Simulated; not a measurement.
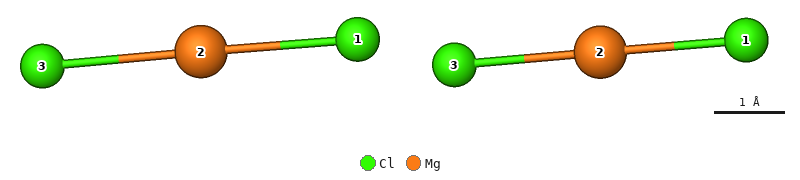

Two geometries of MgCl2, drawn at one scale. One is the start of a relaxation, the other its converged end. Style: ball-and-stick. Shown at a tilt.

These are results of an electronic-structure code, UKS r2SCAN-D4/6-31G*, not measurements. (collinear spin; force threshold 0.02 eV/Å; at most 40 steps)

Which of the two is the end point?

Answer. The right one is the relaxed one. The run prepares the start of a later molecular dynamics calculation, from a guessed geometry. Over 3 geometry steps the energy falls by 7.48 kcal/mol. The largest force component goes from 1.7 to 0.0039 eV/Å. The atom that moves furthest after the best rigid fit is Cl3 (0.18 Å). By element the largest moves are Cl 0.18 Å, Mg 0.01 Å. Some distances before and after: Mg2–Cl3 2.380 → 2.189 Å, Cl1–Mg2 2.349 → 2.189 Å. The run took roughly 28 core-seconds on a shared host.
